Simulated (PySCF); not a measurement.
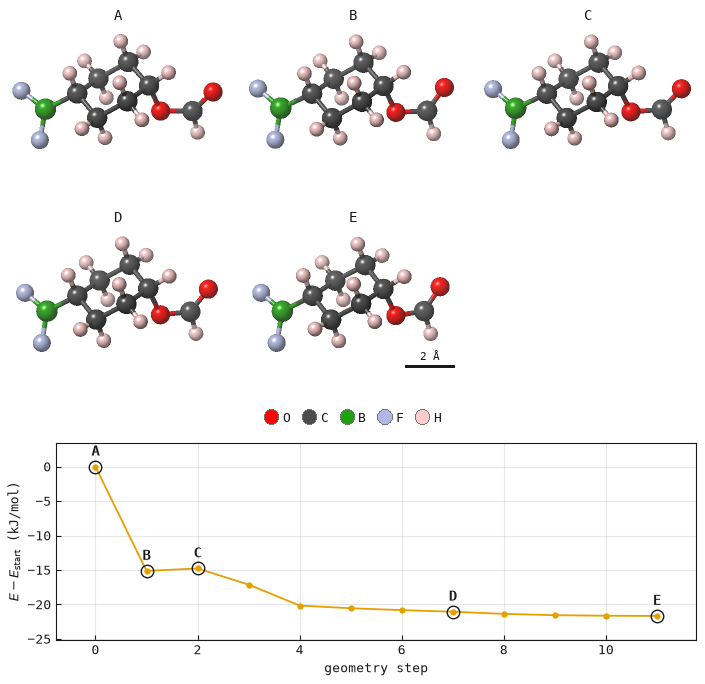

Frames of a relaxation of C₇H₁₁BF₂O₂, marked on the history of the run. A ball-and-stick model, seen from a free direction.

The start comes from GFN2-xTB. Its atoms were then displaced at random by about 0.01 Å.

The calculation used PBE0-D3(BJ)/def2-SVP geometry optimisation, gas phase (PySCF 2.14.0, density-fitted response routines). 

> Describe the path.

The atom that moves furthest after the best rigid fit is an O atom (0.75 Å). Largest moves by element: O 0.75 Å, F 0.32 Å, C 0.27 Å, H 0.18 Å, B 0.12 Å. Among the contacts that change: C–H 1.060 → 1.100 Å, C–O 1.227 → 1.198 Å, B–F 1.297 → 1.322 Å, B–C 1.585 → 1.563 Å. Bond angles that change, for instance: O–C–H 111.4° → 107.5°, F–B–F 112.8° → 116.2°, C–C–C 108.8° → 111.9°. Among other motions, torsion angles change about C–O by about 25°. The energy falls by 21.7 kJ/mol in 11 geometry steps. From step 0 to 1: an O atom moves most (0.42 Å), energy −15.1 kJ/mol. From step 1 to 2: an O atom moves most (0.12 Å), energy +0.36 kJ/mol. From step 2 to 7: an H atom moves most (0.21 Å), energy −6.28 kJ/mol. From step 7 to 11: an O atom moves most (0.26 Å), energy −0.61 kJ/mol.

```json
{"step": "0", "E − E(0), kJ/mol": "0.00"}
{"step": "1", "E − E(0), kJ/mol": "-15.13"}
{"step": "2", "E − E(0), kJ/mol": "-14.77"}
{"step": "3", "E − E(0), kJ/mol": "-17.12"}
{"step": "4", "E − E(0), kJ/mol": "-20.16"}
{"step": "5", "E − E(0), kJ/mol": "-20.55"}
{"step": "6", "E − E(0), kJ/mol": "-20.82"}
{"step": "7", "E − E(0), kJ/mol": "-21.05"}
{"step": "8", "E − E(0), kJ/mol": "-21.36"}
{"step": "9", "E − E(0), kJ/mol": "-21.56"}
{"step": "10", "E − E(0), kJ/mol": "-21.63"}
{"step": "11", "E − E(0), kJ/mol": "-21.67"}
```

Cost: the PBE0-D3(BJ)/def2-SVP geometry optimisation behind this (23 atoms in its input) took 6.4 min (wall time) on one thread of Arm Neoverse V2, with a peak memory of 1.1 GiB. The host was shared with other jobs, which can slow a run.
